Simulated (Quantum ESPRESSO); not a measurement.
# EuO: orders under biaxial strain

How does biaxial strain change the magnetic state of EuO?

Program: Quantum ESPRESSO 7.5. Level of theory: PBE with U = 6 eV on Eu f (atomic projectors); plane waves with SSSP 1.3 efficiency PBE potentials, no spin-orbit coupling. Results are calculated unless marked as measured.

## (1) Set-up

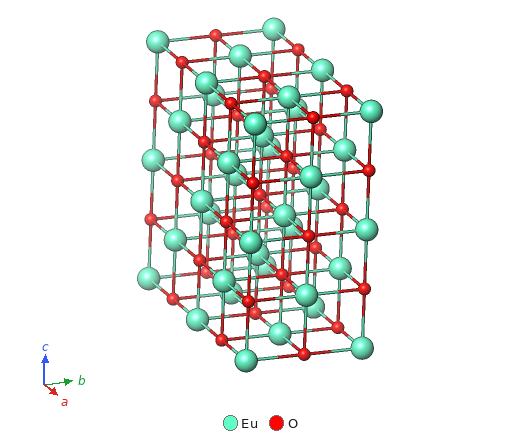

The starting structure, seen slightly off an axis (europium green, oxygen red). 2×1×2 cells are drawn. This picture shows the conventional cell, with its axes. Some periodic images of atoms are drawn too.

The lattice constants were typed from memory of published values and not checked against a source.

## (2) Biaxial 0.97, ferro +

Lengths in the Cartesian xy plane scale by the factor; z is kept. Atoms keep their fractional places. Seeded atoms are those given a starting moment.

The input, pw.in:

```
&CONTROL
  calculation = 'scf'
  prefix = 'pwscf'
  outdir = './tmp'
  pseudo_dir = './pseudo'
  disk_io = 'nowf'
  tprnfor = .true.
  tstress = .true.
/
&SYSTEM
  ibrav = 0
  celldm(1) = 8
  nat = 2
  ntyp = 2
  ecutwfc = 55
  ecutrho = 440
  nbnd = 22
  occupations = 'smearing'
  smearing = 'fd'
  degauss = 0.00367493
  nspin = 2
  starting_magnetization(1) = 0.4118
  starting_magnetization(2) = 0
/
&ELECTRONS
  conv_thr = 4d-09
  electron_maxstep = 150
  mixing_beta = 0.3
/
ATOMIC_SPECIES
Eu    151.9640 Eu.paw.z_17.atompaw.wentzcovitch.v1.2.upf
O      15.9990 O.pbe-n-kjpaw_psl.0.1.UPF
CELL_PARAMETERS alat
   0.0000000000000    0.5893205405952    0.6075469490672
   0.5893205405952    0.0000000000000    0.6075469490672
   0.5893205405952    0.5893205405952    0.0000000000000
ATOMIC_POSITIONS crystal
Eu      0.0000000000    0.0000000000    0.0000000000
O       0.5000000000    0.5000000000    0.5000000000
K_POINTS automatic
8 8 8 0 0 0
HUBBARD {atomic}
U Eu-4f 6.0000
```

On the command line:

```console
OMP_NUM_THREADS=1 mpirun -n 4 pw.x -nk 4 -in pw.in > pw.out
```

The program printed:

```text
Program PWSCF v.7.5 starts

     file Eu.paw.z_17.atompaw.wentzcovitch.v1.2.upf: wavefunction(s)  6S 0P 5D 0D 4F 0F renormalized
     file O.pbe-n-kjpaw_psl.0.1.UPF: wavefunction(s)  2P renormalized
     Message from routine setup:
     using ibrav=0 with symmetry is DISCOURAGED, use correct ibrav instead

     K-points division:     npool     =       4
     Subspace diagonalization in iterative solution of the eigenvalue problem:

     bravais-lattice index     =            0
     lattice parameter (alat)  =       8.0000  a.u.
     unit-cell volume          =     216.0643 (a.u.)^3
     number of atoms/cell      =            2
     number of atomic types    =            2
     number of electrons       =        23.00
     number of Kohn-Sham states=           22
     kinetic-energy cutoff     =      55.0000  Ry
     charge density cutoff     =     440.0000  Ry
     scf convergence threshold =      4.0E-09
     mixing beta               =       0.3000
     number of iterations used =            8  plain     mixing
     Exchange-correlation= SLA  PW   PBX  PBC
                           (   1   4   3   4   0   0   0)
     Hubbard projectors: atomic
     Hubbard parameters of DFT+U (Dudarev formulation) in eV:
     U(Eu-4f) =  6.0000

     Internal variables: lda_plus_u =T, lda_plus_u_kind = 0

     Internal variables: orbital_resolved =F, hub_pot_fix =F, apply_U = F

     celldm(1)=   8.000000  celldm(2)=   0.000000  celldm(3)=   0.000000
     celldm(4)=   0.000000  celldm(5)=   0.000000  celldm(6)=   0.000000

     crystal axes: (cart. coord. in units of alat)
               a(1) = (   0.000000   0.589321   0.607547 )
               a(2) = (   0.589321   0.000000   0.607547 )
               a(3) = (   0.589321   0.589321   0.000000 )

     reciprocal axes: (cart. coord. in units 2 pi/alat)
               b(1) = ( -0.848435  0.848435  0.822982 )
               b(2) = (  0.848435 -0.848435  0.822982 )
               b(3) = (  0.848435  0.848435 -0.822982 )

     PseudoPot. # 1 for Eu read from file:
     Eu.paw.z_17.atompaw.wentzcovitch.v1.2.upf
     Pseudo is Projector augmented-wave + core cor, Zval = 17.0

     PseudoPot. # 2 for O  read from file:
     O.pbe-n-kjpaw_psl.0.1.UPF
     Pseudo is Projector augmented-wave + core cor, Zval =  6.0

     atomic species   valence    mass     pseudopotential
     Eu               17.00   151.96400     Eu( 1.00)
     O                 6.00    15.99900     O ( 1.00)

     Starting magnetic structure
     atomic species   magnetization
     Eu              0.412
     O               0.000

     16 Sym. Ops., with inversion, found

   Cartesian axes

     site n.     atom                  positions (alat units)
         1        Eu     tau(   1) = (   0.0000000   0.0000000   0.0000000  )
         2        O      tau(   2) = (   0.5893205   0.5893205   0.6075469  )

     number of k points=    59  Fermi-Dirac smearing, width (Ry)=  0.0037
                       cart. coord. in units 2pi/alat
        k(    1) = (   0.0000000   0.0000000   0.0000000), wk =   0.0019531
        k(    2) = (   0.1060543   0.1060543  -0.1028727), wk =   0.0156250
        k(    3) = (   0.2121087   0.2121087  -0.2057454), wk =   0.0156250
        k(    4) = (   0.3181630   0.3181630  -0.3086181), wk =   0.0156250
        k(    5) = (  -0.4242174  -0.4242174   0.4114908), wk =   0.0078125
        [... 54 further k-points ...]

     Dense  grid:    33673 G-vectors     FFT dimensions: (  45,  45,  45)

     Smooth grid:    11839 G-vectors     FFT dimensions: (  32,  32,  32)

     Generating pointlists ...
     new r_m :   0.2431 (alat units)  1.9448 (a.u.) for type    1
     new r_m :   0.2431 (alat units)  1.9448 (a.u.) for type    2

     Initial potential from superposition of free atoms

     starting charge      22.9953, renormalised to      23.0000

     STARTING HUBBARD OCCUPATIONS:

     =================== HUBBARD OCCUPATIONS ===================
     ------------------------ ATOM    1 ------------------------
     Tr[ns(  1)] (up, down, total) =   6.00000  0.00000  6.00000
     Atomic magnetic moment for atom   1 =   6.00000
     [... lines left out ...]
     Number of occupied Hubbard levels =    6.0000

     Atomic wfc used for Hubbard projectors are NOT orthogonalized

     Starting wfcs are   36 randomized atomic wfcs
     Checking if some PAW data can be deallocated...

     Self-consistent Calculation

     iteration #  1     ecut=    55.00 Ry     beta= 0.30
     Davidson diagonalization with overlap
     ethr =  1.00E-02,  avg # of iterations =  6.0

     =================== HUBBARD OCCUPATIONS ===================
     ------------------------ ATOM    1 ------------------------
     Tr[ns(  1)] (up, down, total) =   6.99009  0.02424  7.01433
     Atomic magnetic moment for atom   1 =   6.96585
     [... lines left out ...]
     Number of occupied Hubbard levels =    7.0143

     total energy              =    -684.22866451 Ry
     estimated scf accuracy    <       0.77047594 Ry

     total magnetization       =     7.00 Bohr mag/cell
     absolute magnetization    =     7.22 Bohr mag/cell

     iteration #  2     ecut=    55.00 Ry     beta= 0.30
     Davidson diagonalization with overlap
     ethr =  3.35E-03,  avg # of iterations =  1.9

     total energy              =    -684.36878636 Ry
     estimated scf accuracy    <       0.12063088 Ry

     total magnetization       =     7.00 Bohr mag/cell
     absolute magnetization    =     7.30 Bohr mag/cell

     [... further iterations left out ...]

     iteration # 11     ecut=    55.00 Ry     beta= 0.30
     Davidson diagonalization with overlap
     ethr =  1.68E-09,  avg # of iterations =  1.8

     total energy              =    -684.42122584 Ry
     estimated scf accuracy    <       0.00000002 Ry

     total magnetization       =     7.00 Bohr mag/cell
     absolute magnetization    =     7.22 Bohr mag/cell

     iteration # 12     ecut=    55.00 Ry     beta= 0.30
     Davidson diagonalization with overlap
     ethr =  1.07E-10,  avg # of iterations =  2.3

     Magnetic moment per site  (integrated on atomic sphere of radius R)
     atom   1 (R=0.243)  charge= 13.6707  magn=  6.6809
     atom   2 (R=0.243)  charge=  6.4177  magn= -0.0943

     End of self-consistent calculation

     =================== HUBBARD OCCUPATIONS ===================
     ------------------------ ATOM    1 ------------------------
     Tr[ns(  1)] (up, down, total) =   6.88102  0.02601  6.90703
     Atomic magnetic moment for atom   1 =   6.85502
     [... lines left out ...]
     Number of occupied Hubbard levels =    6.9070

     Number of k-points >= 100: set verbosity='high' to print the bands.

     the Fermi energy is    14.2892 ev

!    total energy              =    -684.42122585 Ry
     total all-electron energy =      -793.268118 Ry
     estimated scf accuracy    <          2.4E-09 Ry
     smearing contrib. (-TS)   =      -0.00011084 Ry
     internal energy E=F+TS    =    -684.42111502 Ry

     The total energy is F=E-TS. E is the sum of the following terms:
     one-electron contribution =     -61.48189612 Ry
     hartree contribution      =      52.10853742 Ry
     xc contribution           =     -29.03753334 Ry
     ewald contribution        =    -179.73216303 Ry
     Hubbard energy            =       0.03145234 Ry
     one-center paw contrib.   =    -466.30951230 Ry

     total magnetization       =     7.00 Bohr mag/cell
     absolute magnetization    =     7.22 Bohr mag/cell

     convergence has been achieved in  12 iterations

     Forces acting on atoms (cartesian axes, Ry/au):

     atom    1 type  1   force =     0.00000000    0.00000000    0.00000000
     atom    2 type  2   force =     0.00000000    0.00000000    0.00000000

     Total force =     0.000000     Total SCF correction =     0.000000

     Computing stress (Cartesian axis) and pressure

          total   stress  (Ry/bohr**3)                   (kbar)     P=       79.99
   0.00067626   0.00000000  -0.00000000           99.48        0.00       -0.00
   0.00000000   0.00067626   0.00000000            0.00       99.48        0.00
  -0.00000000   0.00000000   0.00027876           -0.00        0.00       41.01

=------------------------------------------------------------------------------=
   JOB DONE.
=------------------------------------------------------------------------------=
```

Elapsed: 36 s, on 4 MPI ranks of Arm Neoverse V1, shared host; peak memory 0.46 GiB; 2.4 min of CPU time.

Spin moment in the atom's sphere by atom:

```csv
atom,spin moment in the atom's sphere (μB)
Eu1,6.68
O2,-0.09
```

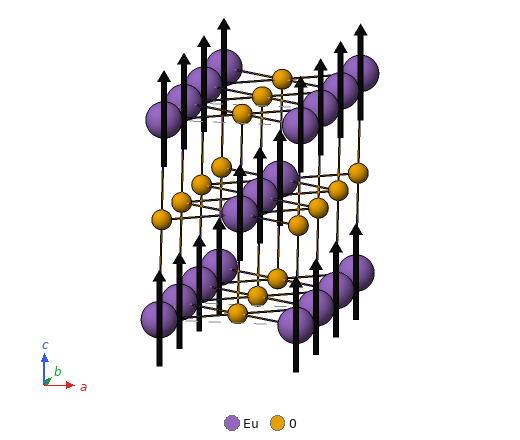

Spin moment in the atom's sphere as arrows, the longest 6.68 μB. Up and down stand for the sign. Arrows give size and sign along the axis of quantisation, drawn up and down the page. 1×3×1 conventional cells are drawn. Some periodic images of atoms are drawn too.

Numbers from this step:

| Item | Value |
| --- | --- |
| smearing term TS | 0.001508 eV |
| pressure | 7.999 GPa |
| magnetization | 7 μB |
| absolute magnetization | 7.216 μB |
| final state | ferromagnetic |

## (3) Biaxial 0.97, antiferro q=(0,0,1/2) +-

The wavevector q is in fractions of the reciprocal vectors of the crystal's primitive cell, as the cells of these inputs are built from it; moments change sign between cells as cos(2π q·R).

The input, pw.in:

```
&CONTROL
  calculation = 'scf'
  prefix = 'pwscf'
  outdir = './tmp'
  pseudo_dir = './pseudo'
  disk_io = 'nowf'
  tprnfor = .true.
  tstress = .true.
/
&SYSTEM
  ibrav = 0
  celldm(1) = 8
  nat = 4
  ntyp = 3
  ecutwfc = 55
  ecutrho = 440
  nbnd = 32
  occupations = 'smearing'
  smearing = 'fd'
  degauss = 0.00367493
  nspin = 2
  starting_magnetization(1) = 0.4118
  starting_magnetization(2) = -0.4118
  starting_magnetization(3) = 0
/
&ELECTRONS
  conv_thr = 8d-09
  electron_maxstep = 150
  mixing_beta = 0.3
/
ATOMIC_SPECIES
Eu1   151.9640 Eu.paw.z_17.atompaw.wentzcovitch.v1.2.upf
Eu2   151.9640 Eu.paw.z_17.atompaw.wentzcovitch.v1.2.upf
O      15.9990 O.pbe-n-kjpaw_psl.0.1.UPF
CELL_PARAMETERS alat
   0.0000000000000    0.5893205405952    0.6075469490672
   0.5893205405952    0.0000000000000    0.6075469490672
   1.1786410811903    1.1786410811903    0.0000000000000
ATOMIC_POSITIONS crystal
Eu1     0.0000000000    0.0000000000    0.0000000000
Eu2     0.0000000000    0.0000000000    0.5000000000
O       0.5000000000    0.5000000000    0.2500000000
O       0.5000000000    0.5000000000    0.7500000000
K_POINTS automatic
8 8 4 0 0 0
HUBBARD {atomic}
U Eu1-4f 6.0000
U Eu2-4f 6.0000
```

The program printed:

```text
     [... lines left out ...]
Program PWSCF v.7.5 starts
     [... lines left out ...]
     number of atoms/cell      =            4
     [... lines left out ...]
     number of electrons       =        46.00
     number of Kohn-Sham states=           32
     kinetic-energy cutoff     =      55.0000  Ry
     charge density cutoff     =     440.0000  Ry
     scf convergence threshold =      8.0E-09
     [... lines left out ...]
      4 Sym. Ops., with inversion, found
     [... lines left out ...]
     number of k points=    78  Fermi-Dirac smearing, width (Ry)=  0.0037
     [... lines left out ...]
     iteration # 13     ecut=    55.00 Ry     beta= 0.30
     [... lines left out ...]
     Magnetic moment per site  (integrated on atomic sphere of radius R)
     atom   1 (R=0.243)  charge= 13.6770  magn=  6.6677
     atom   2 (R=0.243)  charge= 13.6770  magn= -6.6677
     atom   3 (R=0.243)  charge=  6.4206  magn=  0.0000
     atom   4 (R=0.243)  charge=  6.4206  magn=  0.0000
     [... lines left out ...]
     Tr[ns(  1)] (up, down, total) =   6.89666  0.02655  6.92321
     [... lines left out ...]
     Tr[ns(  2)] (up, down, total) =   0.02655  6.89666  6.92322
     [... lines left out ...]
     the Fermi energy is    14.1857 ev
!    total energy              =   -1368.83658338 Ry
     [... lines left out ...]
     estimated scf accuracy    <          1.1E-09 Ry
     smearing contrib. (-TS)   =      -0.00011599 Ry
     [... lines left out ...]
     total magnetization       =    -0.00 Bohr mag/cell
     absolute magnetization    =    13.99 Bohr mag/cell
     convergence has been achieved in  13 iterations
     [... lines left out ...]
     Total force =     0.000001     Total SCF correction =     0.000035
     [... lines left out ...]
          total   stress  (Ry/bohr**3)                   (kbar)     P=       90.28
     [... lines left out ...]
```

Run time: 2.6 min. Hardware: 4 MPI ranks; peak memory 1.3 GiB; 10 min of CPU time.

Spin moment in the atom's sphere by atom:

```csv
atom,spin moment in the atom's sphere (μB)
Eu1,6.67
Eu2,-6.67
O3,0.00
O4,0.00
```

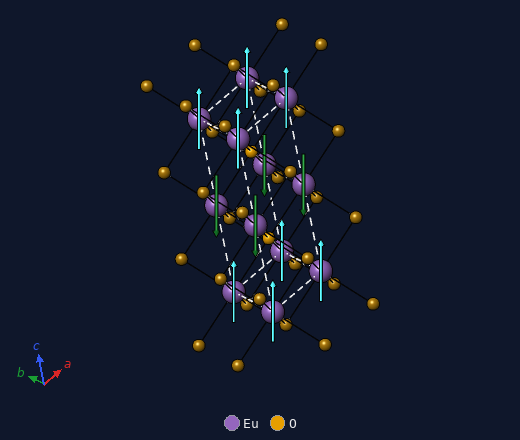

Spin moment in the atom's sphere as arrows, the longest 6.67 μB. Up and down stand for the sign. Arrows give size and sign along the axis of quantisation, drawn up and down the page. The two directions have two colours. Some periodic images of atoms are drawn too.

This step gave:

```
smearing term TS       : 0.001578 eV
pressure               : 9.028 GPa
magnetization          : 0 μB
absolute magnetization : 13.99 μB
final state            : antiferromagnetic
```

## (4) Biaxial 0.97, no spin polarisation

The input, pw.in:

```
&CONTROL
  calculation = 'scf'
  prefix = 'pwscf'
  outdir = './tmp'
  pseudo_dir = './pseudo'
  disk_io = 'nowf'
  tprnfor = .true.
  tstress = .true.
/
&SYSTEM
  ibrav = 0
  celldm(1) = 8
  nat = 2
  ntyp = 2
  ecutwfc = 55
  ecutrho = 440
  nbnd = 18
  occupations = 'smearing'
  smearing = 'fd'
  degauss = 0.00367493
/
&ELECTRONS
  conv_thr = 4d-09
  electron_maxstep = 150
  mixing_beta = 0.3
/
ATOMIC_SPECIES
Eu    151.9640 Eu.paw.z_17.atompaw.wentzcovitch.v1.2.upf
O      15.9990 O.pbe-n-kjpaw_psl.0.1.UPF
CELL_PARAMETERS alat
   0.0000000000000    0.5893205405952    0.6075469490672
   0.5893205405952    0.0000000000000    0.6075469490672
   0.5893205405952    0.5893205405952    0.0000000000000
ATOMIC_POSITIONS crystal
Eu      0.0000000000    0.0000000000    0.0000000000
O       0.5000000000    0.5000000000    0.5000000000
K_POINTS automatic
8 8 8 0 0 0
HUBBARD {atomic}
U Eu-4f 6.0000
```

The program printed:

```text
     [... lines left out ...]
Program PWSCF v.7.5 starts
     [... lines left out ...]
     number of atoms/cell      =            2
     [... lines left out ...]
     number of electrons       =        23.00
     number of Kohn-Sham states=           18
     kinetic-energy cutoff     =      55.0000  Ry
     charge density cutoff     =     440.0000  Ry
     scf convergence threshold =      4.0E-09
     [... lines left out ...]
     16 Sym. Ops., with inversion, found
     [... lines left out ...]
     number of k points=    59  Fermi-Dirac smearing, width (Ry)=  0.0037
     [... lines left out ...]
     iteration # 36     ecut=    55.00 Ry     beta= 0.30
     [... lines left out ...]
     Tr[ns(  1)] =   6.26615
     [... lines left out ...]
     the Fermi energy is    15.9765 ev
!    total energy              =    -683.84949065 Ry
     [... lines left out ...]
     estimated scf accuracy    <          5.1E-10 Ry
     smearing contrib. (-TS)   =      -0.00111412 Ry
     [... lines left out ...]
     convergence has been achieved in  36 iterations
     [... lines left out ...]
     Total force =     0.000000     Total SCF correction =     0.000000
     [... lines left out ...]
          total   stress  (Ry/bohr**3)                   (kbar)     P=      -66.13
     [... lines left out ...]
```

It took 46 s on 4 MPI ranks; peak memory 0.6 GiB.

Read from the output:

| Property | Result |
| --- | --- |
| smearing term TS | 0.01516 eV |
| pressure | -6.613 GPa |
| final state | non-magnetic (no spin polarisation) |

(Continued in part 2 of 2.)

[Logs and program files are shortened in this print: banners, set-up blocks, solver, clock and traceback lines can be left out without a mark of their own.]

[Logs are printed without paths, hosts, clocks, repeated set-up lines and the standing remarks that a program may print on its own settings, such as how far it seeks lower states.]

[Hosts, paths, dates, database ids (printed as entryN), source tags and the programs' standing remarks are cut or masked in the printed files.]

[Where a cell is said to come from a database of computed structures, the database is the Materials Project.]
